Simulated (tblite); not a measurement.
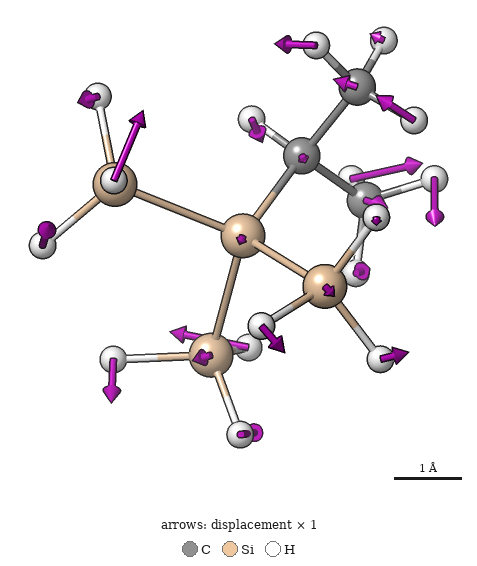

A relaxation of C$_{3}$H$_{16}$Si$_{4}$. The starting structure is drawn; purple arrows show the displacements, at their true length. The two geometries are superimposed by the best rigid fit.

A ball-and-stick model, seen from a free direction.

These are results of tblite, GFN2-xTB geometry optimisation, gas phase, not measurements. 

Q: Which element moves most?

A: Hydrogen: up to 1.30 Å, against 0.49 Å for carbon.

Q: Describe the change and its energy.

A: The atom that moves furthest after the best rigid fit is an H atom (1.30 Å). Largest moves by element: H 1.30 Å, C 0.49 Å, Si 0.36 Å. Near-neighbour distances that change, for instance: Si–Si 2.216 → 2.343 Å, Si–Si 2.246 → 2.344 Å, C–Si 1.844 → 1.941 Å, C–H 1.118 → 1.090 Å. Bond angles that change, for instance: H–Si–H 114.1° → 105.7°, C–Si–Si 113.8° → 106.5°, H–Si–H 112.7° → 105.5°. Among other motions, groups turn about C–C by about 50°, Si–Si by about 40°, Si–Si by about 35°. Over 189 geometry steps the energy falls by 1.009 eV.

Run time: the GFN2-xTB geometry optimisation behind this (23 atoms in its input) took 3.8 s of wall time on one thread of Arm Neoverse N1, with a peak memory of 0.18 GiB. The host was shared with other jobs, which can slow a run.
